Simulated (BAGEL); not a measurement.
# UHF/def2-TZVPPD (density fitting with qzvpp-jkfit) run of SiH (SMILES [SiH])

Aim: the vertical doublet–quartet gap of SiH at UHF/def2-TZVPPD (density fitting with qzvpp-jkfit), from 2 runs. 

The calculation is run with BAGEL 1.2.2.

3 further runs of the same task are left out: 3 set aside as unsound or not needed.

### Step 1. The system as given

The species is SiH (2 atoms), meant as a doublet with charge 0. SMILES: `[SiH]`. Geometry: relaxed at GFN2-xTB.

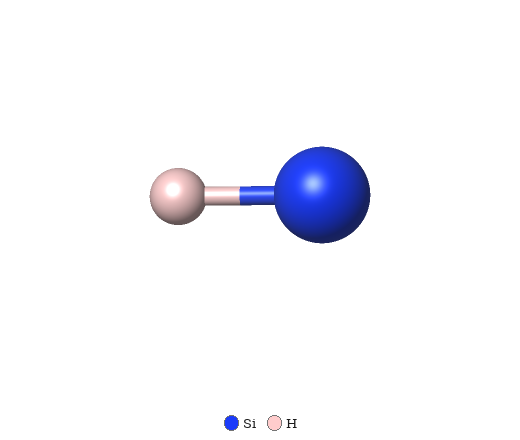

The structure, seen from a chosen angle (silicon blue, hydrogen pink).

### Step 2. The energy at UHF/def2-TZVPPD (density fitting with qzvpp-jkfit)

input.json

```json
{ "bagel": [

{
  "title": "molecule",
  "basis": "def2-tzvppd.json",
  "df_basis": "qzvpp-jkfit",
  "angstrom": true,
  "geometry": [
    { "atom": "Si", "xyz": [    0.000000,    0.000000,    0.000000 ] },
    { "atom": "H", "xyz": [    0.000000,    0.000000,    1.516560 ] }
  ]
},
{
  "title": "uhf",
  "nopen": 1
},
{
  "title": "print",
  "file": "orbitals.molden",
  "orbitals": true
}

]}
```

The basis set def2-TZVPPD is read from a file made from the Basis Set Exchange's data (not shown).

The run is started by

```
$ BAGEL_NUM_THREADS=1 BAGEL input.json > input.out
```

The log of the run:

```text
* using 1 threads per process

  ===============================================================
  ===============================================================

  *** Geometry ***

  { "atom" : "Si", "xyz" : [      0.000000,      0.000000,      0.000000 ] },
  { "atom" : "H", "xyz" : [      0.000000,      0.000000,      2.865883 ] },

  Number of auxiliary basis functions:      146

  Since a DF basis is specified, we compute 2- and 3-index integrals:
    o Being stored without compression. Storage requirement is 0.005 GB

  Number of basis functions:       65
  Number of electrons      :       15

    * METHOD: MOLECULE                             0.02

  *** Open-shell HF ***

  === Nuclear Repulsion ===
     4.8850562783

      * DIIS with orbital gradients will be used.

  === UHF iteration (def2-tzvppd.json) ===
      0       -289.41256006          0.01228102           0.01
      1       -289.43099556          0.00384976           0.01
      2       -289.43361486          0.00133224           0.01
      3       -289.43430080          0.00027635           0.01
      4       -289.43438159          0.00011577           0.01
      5       -289.43440930          0.00002668           0.01
      6       -289.43441280          0.00000936           0.01
      7       -289.43441418          0.00000481           0.01
      8       -289.43441490          0.00000255           0.01
      9       -289.43441521          0.00000063           0.01
     10       -289.43441522          0.00000010           0.01
     11       -289.43441522          0.00000004           0.01
     12       -289.43441522          0.00000001           0.01
     13       -289.43441522          0.00000000           0.01
    * SCF iteration converged.

    * S^2 (UHF) is 0.7735

    * Permanent dipole moment:
           (    0.000000,     0.000000,    -0.097342) a.u.

    * METHOD: UHF                                  0.13

    * METHOD: PRINT                                0.01

  ===============================================================
```

Wall time 0.32 s (1 thread of Arm Neoverse V2, shared host).

### Step 3. The quartet

calc.json

```json
{ "bagel" : [

{
  "title" : "molecule",
  "basis" : "def2-tzvppd.json",
  "df_basis" : "qzvpp-jkfit",
  "angstrom" : "true",
  "geometry" : [
    { "atom" : "Si", "xyz" : [    0.000000,    0.000000,    0.000000 ] },
    { "atom" : "H", "xyz" : [    0.000000,    0.000000,    1.516560 ] }
  ]
},
{ "title" : "uhf", "charge" : 0, "nopen" : 3 },
{ "title" : "print", "file" : "orbitals.molden", "orbitals" : "true" }

]}
```

The basis set def2-TZVPPD is read from a file made from the Basis Set Exchange's data (not shown).

The run is started by

```
$ BAGEL_NUM_THREADS=1 BAGEL calc.json > calc.out
```

The log of the run:

```text
* using 1 threads per process

  ===============================================================
  ===============================================================

  *** Geometry ***

  { "atom" : "Si", "xyz" : [      0.000000,      0.000000,      0.000000 ] },
  { "atom" : "H", "xyz" : [      0.000000,      0.000000,      2.865883 ] },

  Number of auxiliary basis functions:      146

  Since a DF basis is specified, we compute 2- and 3-index integrals:
    o Being stored without compression. Storage requirement is 0.005 GB

  Number of basis functions:       65
  Number of electrons      :       15

    * METHOD: MOLECULE                             0.02

  *** Open-shell HF ***

  === Nuclear Repulsion ===
     4.8850562783

      * DIIS with orbital gradients will be used.

  === UHF iteration (def2-tzvppd.json) ===
      0       -289.35892521          0.01248155           0.01
      1       -289.38551321          0.00564242           0.01
      2       -289.39248168          0.00371598           0.01
      3       -289.39700527          0.00166497           0.01
      4       -289.39796640          0.00055581           0.01
      5       -289.39815641          0.00026821           0.01
      6       -289.39822377          0.00012994           0.01
      7       -289.39824005          0.00004404           0.01
      8       -289.39824161          0.00000667           0.01
      9       -289.39824169          0.00000153           0.01
     10       -289.39824170          0.00000042           0.01
     11       -289.39824170          0.00000013           0.01
     12       -289.39824170          0.00000005           0.01
     13       -289.39824170          0.00000002           0.01
     14       -289.39824170          0.00000001           0.01
    * SCF iteration converged.

    * S^2 (UHF) is 3.7529

    * Permanent dipole moment:
           (    0.000000,     0.000000,     0.060729) a.u.

    * METHOD: UHF                                  0.15

    * METHOD: PRINT                                0.01

  ===============================================================
```

Run time: 0.34 s. Hardware: 1 thread of Arm Neoverse V2, shared host.

### Step 4. Results

Level: UHF/def2-TZVPPD (density fitting with qzvpp-jkfit).

```
                                        quantity          value
                           doublet: total energy  -289.43442 Eh
                          doublet: dipole moment         0.25 D
                                   doublet: ⟨S²⟩          0.773
                           quartet: total energy  -289.39824 Eh
                          quartet: dipole moment         0.15 D
                                   quartet: ⟨S²⟩          3.753
vertical energy of the quartet above the doublet       0.984 eV
```

**Reading.** At this shape the quartet lies 0.98 eV (95.0 kJ/mol) above the doublet.
